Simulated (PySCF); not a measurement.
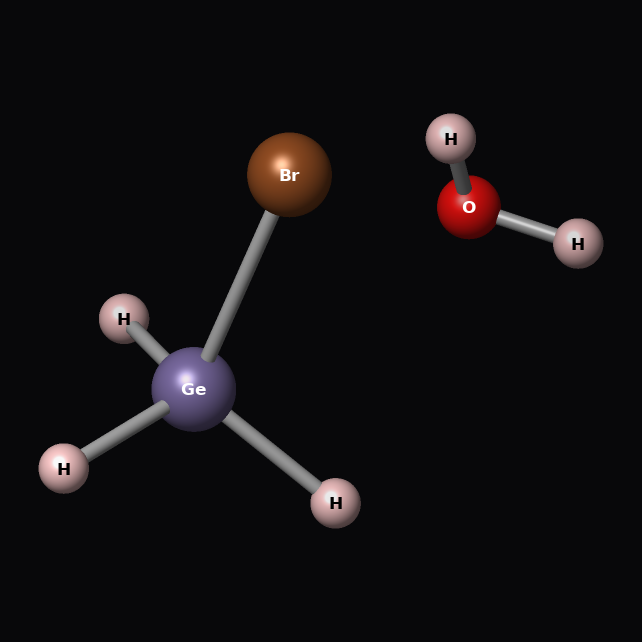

Ball-and-stick drawing of a structure.

The computed structure is the end point of a PBE0-D4/def2-TZVP optimisation. No frequency run is at hand to confirm it as a minimum.

Question: Give the formula.

Answer: BrGeH5O, 8 atoms: 1 bromine, 1 germanium, 5 hydrogen and 1 oxygen. Judged by distances it falls into 2 fragments: BrGeH3, H2O.

Question: Give the symmetry (Schoenflies symbol).

Answer: C1.

Question: How many bonds of each kind are drawn?

Answer: 3 Ge–H, 2 O–H, 1 Br–Ge. Sticks follow a distance rule.

Question: How many atoms are distinct by symmetry?

Answer: 8: 1 Ge, 1 O, 1 H, 1 H, 1 H, 1 H, 1 Br, 1 H.

Cost: the PBE0-D4/def2-TZVP run behind this (8 atoms in its input) needed 3 min of wall time on 4 threads of Intel Xeon 6975P-C. The host was shared with other jobs.
